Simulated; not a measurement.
# Layer-resolved density of states of five layers of 1T-PtS₂

The density of states of five layers of 1T-PtS₂, projected onto the atoms of each layer (PBE-D3(BJ), 18 × 18 k-points in the plane). Symbols along the top name the layers, the dashed line is the valence edge. The brightest or darkest 1 % of values share one colour.

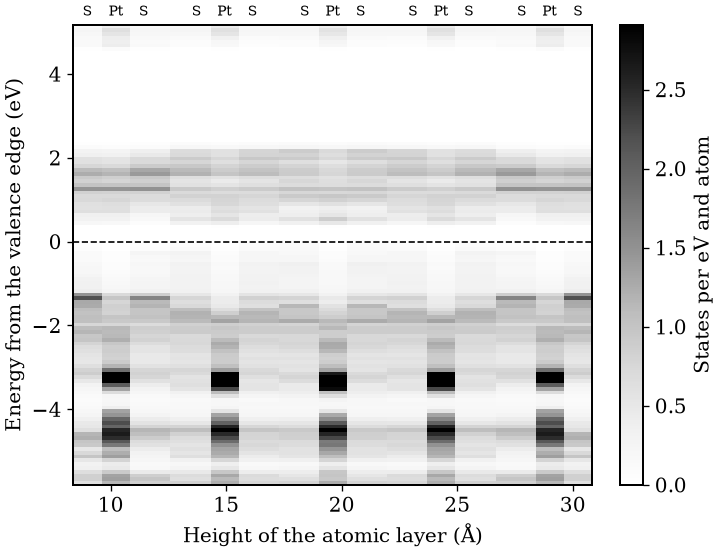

On this mesh of k-points the gap is 0.30 eV, and no layer has states in it. In the top 1 eV of the valence band six of the S layers have the most states per atom (0.24 per eV), in the lowest 1 eV of the conduction band five of the Pt layers (0.58). Spin–orbit coupling is left out.

Values given without a source come from calculations.

Measured cost: 1.9 min on 4 threads of Arm Neoverse V1, shared host (SCF, bands and DOS, PBE-D3(BJ), PtS2, 15 atoms, k-mesh 18×18×1, cutoff 420 eV).
